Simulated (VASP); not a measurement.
Geometry relaxation of Cd2CuO3 (part 5 of 5)

Cd2CuO3 (6 atoms in the cell); Kohn-Sham DFT of a periodic cell, PBE, VASP PAW PBE potentials, recommended, no spin polarisation (VASP 6.6.1); cutoff 520 eV, 4×4×2 k-mesh, Gaussian smearing of 0.15 eV. The structure was made by a generator; it need not be a known phase.

Geometry of the input (Å; fractional positions):
```
3.9786  0.0000  0.0000
-1.9893  3.4456  0.0000
0.0000  0.0000  6.4699
Cd 0.3333  0.6667  0.0000
Cd 0.6667  0.3333  0.0000
Cu 0.0000  0.0000  0.0000
O  0.0000  0.0000  0.2603
O  0.0000  0.0000  0.7397
O  0.0000  0.0000  0.5000
```

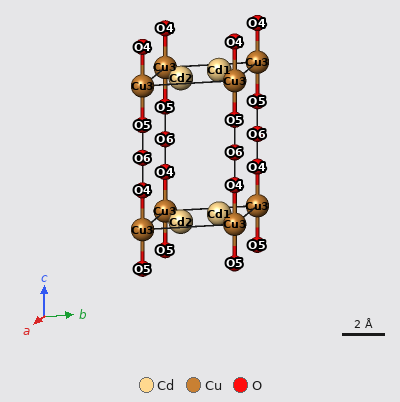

*The geometry at step 7 of the log (ball-and-stick view of the cell of the calculation, seen slightly off an axis; atoms are numbered from 1 in the order of the input).*

### Parts of OUTCAR, continued
```
 k-point     3 :       0.5000    0.0000    0.0000
  band No.  band energies     occupation
      1     -20.4159      2.00000
      2     -18.2506      2.00000
      3     -15.4671      2.00000
      4     -10.1653      2.00000
      5      -9.9927      2.00000
      6      -9.6981      2.00000
      7      -9.5358      2.00000
      8      -9.3466      2.00000
      9      -8.9958      2.00000
     10      -8.9611      2.00000
     11      -8.7576      2.00000
     12      -8.7441      2.00000
     13      -8.6013      2.00000
     14      -7.1483      2.00000
     15      -5.3575      2.00000
     16      -4.8794      2.00000
     17      -4.6537      2.00000
     18      -4.4601      2.00000
     19      -4.4552      2.00000
     20      -4.2547      2.00000
     21      -3.6705      2.00000
     22      -3.4394      2.00000
     23      -3.2683      2.00000
     24      -1.7065      2.00000
     25      -1.5732      2.00000
     26      -1.2804      2.00000
     27      -0.1409      1.00495
     28       0.4260      0.00000
     29       1.1694      0.00000
     30       3.6131      0.00000
     31       4.7631      0.00000

 k-point     4 :       0.2500    0.2500    0.0000
  band No.  band energies     occupation
      1     -20.4169      2.00000
      2     -18.2506      2.00000
      3     -15.4673      2.00000
      4     -10.2211      2.00000
      5      -9.8737      2.00000
      6      -9.7872      2.00000
      7      -9.5417      2.00000
      8      -9.3051      2.00000
      9      -9.0516      2.00000
     10      -8.9005      2.00000
     11      -8.8747      2.00000
     12      -8.7398      2.00000
     13      -8.4826      2.00000
     14      -7.1514      2.00000
     15      -5.5118      2.00000
     16      -4.6488      2.00000
     17      -4.6060      2.00000
     18      -4.5352      2.00000
     19      -4.4982      2.00000
     20      -4.0410      2.00000
     21      -3.8343      2.00000
     22      -3.6184      2.00000
     23      -2.5348      2.00000
     24      -2.2435      2.00000
     25      -1.6774      2.00000
     26      -1.6051      2.00000
     27      -0.1127      0.79548
     28      -0.0428      0.35838
     29       2.0493      0.00000
     30       3.2943      0.00000
     31       4.4338      0.00000

 k-point     5 :       0.0000    0.0000    0.5000
  band No.  band energies     occupation
      1     -20.3605      2.00000
      2     -18.4842      2.00000
      3     -15.1419      2.00000
      4     -10.0655      2.00000
      5      -9.5675      2.00000
      6      -9.5675      2.00000
      7      -9.4244      2.00000
      8      -9.4244      2.00000
      9      -9.3556      2.00000
     10      -9.3556      2.00000
     11      -8.8637      2.00000
     12      -8.8637      2.00000
     13      -8.7277      2.00000
     14      -8.2691      2.00000
     15      -6.2957      2.00000
     16      -4.7766      2.00000
     17      -4.7763      2.00000
     18      -4.0271      2.00000
     19      -4.0270      2.00000
     20      -3.0812      2.00000
     21      -3.0809      2.00000
     22      -2.7847      2.00000
     23      -2.7842      2.00000
     24      -1.9282      2.00000
     25      -1.8620      2.00000
     26      -0.0888      0.62803
     27      -0.0882      0.62380
     28       1.1768      0.00000
     29       3.2256      0.00000
     30       3.2256      0.00000
     31       3.6669      0.00000

 k-point     6 :       0.2500    0.0000    0.5000
  band No.  band energies     occupation
      1     -20.3586      2.00000
      2     -18.4763      2.00000
      3     -15.1376      2.00000
      4      -9.9925      2.00000
      5      -9.8594      2.00000
      6      -9.8254      2.00000
      7      -9.4852      2.00000
      8      -9.3956      2.00000
      9      -9.0727      2.00000
     10      -8.9707      2.00000
     11      -8.8985      2.00000
     12      -8.8063      2.00000
     13      -8.7216      2.00000
     14      -8.2153      2.00000
     15      -6.0353      2.00000
     16      -4.9046      2.00000
     17      -4.7763      2.00000
     18      -4.1251      2.00000
     19      -3.9118      2.00000
     20      -3.1238      2.00000
     21      -3.0898      2.00000
     22      -3.0890      2.00000
     23      -2.9336      2.00000
     24      -1.8057      2.00000
     25      -1.7812      2.00000
     26      -0.1735      1.24627
     27      -0.0827      0.58740
     28       0.1191      0.01447
     29       1.5930      0.00000
     30       1.9830      0.00000
     31       3.0477      0.00000

 k-point     7 :       0.5000    0.0000    0.5000
  band No.  band energies     occupation
      1     -20.3561      2.00000
      2     -18.4693      2.00000
      3     -15.1367      2.00000
      4     -10.1825      2.00000
      5      -9.9927      2.00000
      6      -9.6978      2.00000
      7      -9.5371      2.00000
      8      -9.3145      2.00000
      9      -8.9968      2.00000
     10      -8.9896      2.00000
     11      -8.7578      2.00000
     12      -8.7443      2.00000
     13      -8.6005      2.00000
     14      -8.1727      2.00000
     15      -5.1176      2.00000
     16      -4.9967      2.00000
     17      -4.8768      2.00000
     18      -4.7775      2.00000
     19      -3.6706      2.00000
     20      -3.5870      2.00000
     21      -3.2109      2.00000
     22      -3.1614      2.00000
     23      -3.0995      2.00000
     24      -1.7226      2.00000
     25      -1.6358      2.00000
     26      -1.1779      2.00000
     27      -0.2304      1.60459
     28      -0.0872      0.61689
     29       0.7802      0.00000
     30       2.7831      0.00000
     31       3.4297      0.00000

 k-point     8 :       0.2500    0.2500    0.5000
  band No.  band energies     occupation
      1     -20.3557      2.00000
      2     -18.4695      2.00000
      3     -15.1364      2.00000
      4     -10.2426      2.00000
      5      -9.8735      2.00000
      6      -9.7899      2.00000
      7      -9.5199      2.00000
      8      -9.3063      2.00000
      9      -9.0439      2.00000
     10      -8.9147      2.00000
     11      -8.8746      2.00000
     12      -8.7398      2.00000
     13      -8.4823      2.00000
     14      -8.1789      2.00000
     15      -5.3708      2.00000
     16      -4.9435      2.00000
     17      -4.8225      2.00000
     18      -4.3171      2.00000
     19      -3.8250      2.00000
     20      -3.5872      2.00000
     21      -3.3873      2.00000
     22      -3.1461      2.00000
     23      -3.1146      2.00000
     24      -1.7244      2.00000
     25      -1.6486      2.00000
     26      -1.0766      2.00000
     27      -0.1981      1.41490
     28      -0.1159      0.81832
     29       0.0044      0.17272
     30       3.1461      0.00000
     31       4.6017      0.00000

------------------------ aborting loop because EDIFF is reached ----------------------------------------

  FORCE on cell =-STRESS in cart. coord.  units (eV):
  Direction    XX          YY          ZZ          XY          YZ          ZX
  --------------------------------------------------------------------------------------
  -------------------------------------------------------------------------------------
  Total       -0.1120088     -0.1120088     -0.3196159      0.0000000     -0.0000000     -0.0000000
  in kB       -1.3559538     -1.3559538     -3.8691988      0.0000000     -0.0000000     -0.0000000
  external PRESSURE =      -2.1937021 kB  Pullay stress =       0.0000000 kB

 VOLUME and BASIS-vectors are now :
 -----------------------------------------------------------------------------
  energy-cutoff  :      520.00
  volume of cell :      132.35
      direct lattice vectors                 reciprocal lattice vectors
     4.720331243  0.000000000 -0.000000000     0.211849539  0.122311389 -0.000000000
    -2.360165622  4.087926770  0.000000000    -0.000000000  0.244622777 -0.000000000
    -0.000000000  0.000000000  6.858709105     0.000000000  0.000000000  0.145800031

 POSITION                                       TOTAL-FORCE (eV/Angst)
 -----------------------------------------------------------------------------------
     -0.00000      2.72528      0.00000        -0.000000      0.000000      0.000000
      2.36017      1.36264      0.00000        -0.000000      0.000000     -0.000000
      4.72033      0.00000      0.00000        -0.000000      0.000000      0.000000
      0.00000      0.00000      1.81812         0.000000      0.000000     -0.011240
     -2.36017      4.08793      5.04059         0.000000     -0.000000      0.011240
      4.72033      0.00000      3.42935        -0.000000      0.000000      0.000000
 -----------------------------------------------------------------------------------
    total drift:                                0.000000     -0.000000     -0.000000

  FREE ENERGIE OF THE ION-ELECTRON SYSTEM (eV)
  ---------------------------------------------------
  free  energy   TOTEN  =       -16.8230909349 eV

  energy  without entropy=      -16.6950043412  energy(sigma->0) =      -16.75904764

 reached required accuracy - stopping structural energy minimisation
```

### CONTCAR
```
Cd2CuO3
   1.00000000000000
     4.7203312433970126    0.0000000000000000   -0.0000000000000000
    -2.3601656216985063    4.0879267703176065    0.0000000000000000
    -0.0000000000000000    0.0000000000000000    6.8587091053469456
  Cd              Cu              O
     2     1     3
Direct
     0.3333333300000021    0.6666666699999979    0.0000000000000000
     0.6666666699999979    0.3333333300000021    0.0000000000000000
     1.0000000000000000    0.0000000000000000    0.0000000000000000
     0.0000000000000000    0.0000000000000000    0.2650821228135689
     0.0000000000000000    1.0000000000000000    0.7349178771864309
     1.0000000000000000    0.0000000000000000    0.5000000000000000

  0.00000000E+00  0.00000000E+00  0.00000000E+00
  0.00000000E+00  0.00000000E+00  0.00000000E+00
  0.00000000E+00  0.00000000E+00  0.00000000E+00
  0.00000000E+00  0.00000000E+00  0.00000000E+00
  0.00000000E+00  0.00000000E+00  0.00000000E+00
  0.00000000E+00  0.00000000E+00  0.00000000E+00
```

### Trajectory as extended XYZ (Å, eV, eV/Å), 15 frames, from step=0 to step=14
```
6
Lattice="3.9786 0.0000 0.0000 -1.9893 3.4456 0.0000 0.0000 0.0000 6.4699" Properties=species:S:1:pos:R:3:forces:R:3 step=0 energy=-10.15871
Cd    0.0000    2.2971    0.0000    0.0000   0.0000   0.0000
Cd    1.9893    1.1485    0.0000    0.0000   0.0000   0.0000
Cu    0.0000    0.0000    0.0000    0.0000   0.0000   0.0000
O     0.0000    0.0000    1.6839    0.0000   0.0000   2.8075
O     0.0000    0.0000    4.7861    0.0000   0.0000  -2.8075
O     0.0000    0.0000    3.2350    0.0000   0.0000   0.0000
6
Lattice="5.3306 0.0000 0.0000 -2.6653 4.6165 0.0000 0.0000 0.0000 7.7114" Properties=species:S:1:pos:R:3:forces:R:3 step=1 energy=-10.18711
Cd    0.0000    3.0776    7.7114    0.0000   0.0000   0.0000
Cd    2.6653    1.5388    7.7114    0.0000   0.0000   0.0000
Cu    5.3306    0.0000    7.7114    0.0000   0.0000   0.0000
O     0.0000    0.0000    2.1684    0.0000   0.0000   0.4700
O     2.6653    4.6165    5.5430    0.0000   0.0000  -0.4700
O     5.3306    0.0000    3.8557    0.0000   0.0000   0.0000
6
Lattice="4.5426 0.0000 0.0000 -2.2713 3.9340 0.0000 0.0000 0.0000 6.9878" Properties=species:S:1:pos:R:3:forces:R:3 step=2 energy=133.69551
Cd    0.0000    2.6227    0.0000    0.0000   0.0000   0.0000
Cd    2.2713    1.3113    0.0000    0.0000   0.0000   0.0000
Cu    0.0000    0.0000    0.0000    0.0000   0.0000   0.0000
O     0.0000    0.0000    1.8934    0.0000   0.0000  -0.7605
O     0.0000    0.0000    5.0944    0.0000   0.0000   0.7605
O     0.0000    0.0000    3.4939    0.0000   0.0000   0.0000
6
Lattice="4.9266 0.0000 0.0000 -2.4633 4.2666 0.0000 0.0000 0.0000 7.3404" Properties=species:S:1:pos:R:3:forces:R:3 step=3 energy=2.47910
Cd    0.0000    2.8444    7.3404    0.0000   0.0000   0.0000
Cd    2.4633    1.4222    7.3404    0.0000   0.0000   0.0000
Cu    4.9266    0.0000    7.3404    0.0000   0.0000   0.0000
O     0.0000    0.0000    2.0293    0.0000   0.0000  -2.9647
O     2.4633    4.2666    5.3111    0.0000   0.0000   2.9647
O     4.9266    0.0000    3.6702    0.0000   0.0000   0.0000
6
Lattice="4.8543 0.0000 0.0000 -2.4271 4.2039 0.0000 0.0000 0.0000 7.2740" Properties=species:S:1:pos:R:3:forces:R:3 step=4 energy=-10.15569
Cd    0.0000    2.8026    0.0000    0.0000   0.0000   0.0000
Cd    2.4271    1.4013    0.0000    0.0000   0.0000   0.0000
Cu    0.0000    0.0000    0.0000    0.0000   0.0000   0.0000
O     0.0000    0.0000    2.0038    0.0000   0.0000  -0.4191
O     0.0000    0.0000    5.2702    0.0000   0.0000   0.4191
O     0.0000    0.0000    3.6370    0.0000   0.0000   0.0000
6
Lattice="4.6984 0.0000 0.0000 -2.3492 4.0690 0.0000 0.0000 0.0000 7.1309" Properties=species:S:1:pos:R:3:forces:R:3 step=5 energy=-16.65589
Cd    0.0000    2.7126    0.0000    0.0000   0.0000   0.0000
Cd    2.3492    1.3563    0.0000    0.0000   0.0000   0.0000
Cu    0.0000    0.0000    0.0000    0.0000   0.0000   0.0000
O     0.0000    0.0000    1.9491    0.0000   0.0000  -0.3466
O     0.0000    0.0000    5.1818    0.0000   0.0000   0.3466
O     0.0000    0.0000    3.5654    0.0000   0.0000   0.0000
6
Lattice="4.6728 0.0000 0.0000 -2.3364 4.0468 0.0000 0.0000 0.0000 7.1074" Properties=species:S:1:pos:R:3:forces:R:3 step=6 energy=-16.67951
Cd    0.0000    2.6979    0.0000    0.0000   0.0000   0.0000
Cd    2.3364    1.3489    0.0000    0.0000   0.0000   0.0000
Cu    0.0000    0.0000    0.0000    0.0000   0.0000   0.0000
O     0.0000    0.0000    1.9401    0.0000   0.0000  -0.3503
O     0.0000    0.0000    5.1673    0.0000   0.0000   0.3503
O     0.0000    0.0000    3.5537    0.0000   0.0000   0.0000
6
Lattice="4.6257 0.0000 0.0000 -2.3128 4.0059 0.0000 0.0000 0.0000 7.0641" Properties=species:S:1:pos:R:3:forces:R:3 step=7 energy=-16.69035
Cd    0.0000    2.6706    0.0000    0.0000   0.0000   0.0000
Cd    2.3128    1.3353    0.0000    0.0000   0.0000   0.0000
Cu    0.0000    0.0000    0.0000    0.0000   0.0000   0.0000
O     0.0000    0.0000    1.9236    0.0000   0.0000  -0.3442
O     0.0000    0.0000    5.1405    0.0000   0.0000   0.3442
O     0.0000    0.0000    3.5320    0.0000   0.0000   0.0000
6
Lattice="4.6386 0.0000 0.0000 -2.3193 4.0172 0.0000 0.0000 0.0000 7.0759" Properties=species:S:1:pos:R:3:forces:R:3 step=8 energy=-16.69169
Cd    0.0000    2.6781    0.0000    0.0000   0.0000   0.0000
Cd    2.3193    1.3391    0.0000    0.0000   0.0000   0.0000
Cu    0.0000    0.0000    0.0000    0.0000   0.0000   0.0000
O     0.0000    0.0000    1.9281    0.0000   0.0000  -0.3453
O     0.0000    0.0000    5.1478    0.0000   0.0000   0.3453
O     0.0000    0.0000    3.5380    0.0000   0.0000   0.0000
6
Lattice="4.6526 0.0000 0.0000 -2.3263 4.0293 0.0000 0.0000 0.0000 7.0888" Properties=species:S:1:pos:R:3:forces:R:3 step=9 energy=-16.68944
Cd    0.0000    2.6862    0.0000    0.0000   0.0000   0.0000
Cd    2.3263    1.3431    0.0000    0.0000   0.0000   0.0000
Cu    0.0000    0.0000    0.0000    0.0000   0.0000   0.0000
O     0.0000    0.0000    1.9330    0.0000   0.0000  -0.3478
O     0.0000    0.0000    5.1558    0.0000   0.0000   0.3478
O     0.0000    0.0000    3.5444    0.0000   0.0000   0.0000
6
Lattice="4.7146 0.0000 -0.0000 -2.3573 4.0829 0.0000 -0.0000 0.0000 6.8428" Properties=species:S:1:pos:R:3:forces:R:3 step=10 energy=-16.78746
Cd    0.0000    2.7220    0.0000    0.0000   0.0000   0.0000
Cd    2.3573    1.3610    0.0000    0.0000   0.0000   0.0000
Cu    0.0000    0.0000    0.0000    0.0000   0.0000   0.0000
O     0.0000    0.0000    1.8532    0.0000   0.0000  -0.8865
O     2.3573    4.0829    4.9896    0.0000   0.0000   0.8865
O     0.0000    0.0000    3.4214    0.0000   0.0000   0.0000
6
Lattice="4.7082 0.0000 -0.0000 -2.3541 4.0774 0.0000 -0.0000 0.0000 6.8681" Properties=species:S:1:pos:R:3:forces:R:3 step=11 energy=-16.78896
Cd    0.0000    2.7183    0.0000    0.0000   0.0000   0.0000
Cd    2.3541    1.3591    0.0000    0.0000   0.0000   0.0000
Cu    0.0000    0.0000    0.0000    0.0000   0.0000   0.0000
O     0.0000    0.0000    1.8614    0.0000   0.0000  -0.8452
O     0.0000    0.0000    5.0068    0.0000   0.0000   0.8452
O     0.0000    0.0000    3.4341    0.0000   0.0000   0.0000
6
Lattice="4.7223 -0.0000 -0.0000 -2.3611 4.0896 0.0000 -0.0000 0.0000 6.8322" Properties=species:S:1:pos:R:3:forces:R:3 step=12 energy=-16.82265
Cd    0.0000    2.7264    0.0000    0.0000   0.0000   0.0000
Cd    2.3611    1.3632    0.0000    0.0000   0.0000   0.0000
Cu    4.7223    0.0000    0.0000    0.0000   0.0000   0.0000
O     0.0000    0.0000    1.8127    0.0000   0.0000  -0.0644
O     2.3611    4.0896    5.0196    0.0000   0.0000   0.0644
O     4.7223    0.0000    3.4161    0.0000   0.0000   0.0000
6
Lattice="4.7228 -0.0000 -0.0000 -2.3614 4.0901 0.0000 -0.0000 0.0000 6.8310" Properties=species:S:1:pos:R:3:forces:R:3 step=13 energy=-16.82268
Cd    0.0000    2.7267    0.0000    0.0000   0.0000   0.0000
Cd    2.3614    1.3634    0.0000    0.0000   0.0000   0.0000
Cu    0.0000    0.0000    0.0000    0.0000   0.0000   0.0000
O     0.0000    0.0000    1.8109    0.0000   0.0000  -0.0404
O     0.0000    0.0000    5.0200    0.0000   0.0000   0.0404
O     0.0000    0.0000    3.4155    0.0000   0.0000   0.0000
6
Lattice="4.7203 0.0000 -0.0000 -2.3602 4.0879 0.0000 -0.0000 0.0000 6.8587" Properties=species:S:1:pos:R:3:forces:R:3 step=14 energy=-16.82309
Cd    0.0000    2.7253    0.0000    0.0000   0.0000   0.0000
Cd    2.3602    1.3626    0.0000    0.0000   0.0000   0.0000
Cu    4.7203    0.0000    0.0000    0.0000   0.0000   0.0000
O     0.0000    0.0000    1.8181    0.0000   0.0000  -0.0112
O    -2.3602    4.0879    5.0406    0.0000   0.0000   0.0112
O     4.7203    0.0000    3.4294    0.0000   0.0000   0.0000
```

Timing: the PBE cell relaxation behind this (6 atoms in its input) took 3.9 min on one MPI rank of Intel Xeon Platinum 8488C (Sapphire Rapids). Command: `mpirun -np 1 vasp_std > vasp.out`. The host was shared with other jobs, which can slow a run.
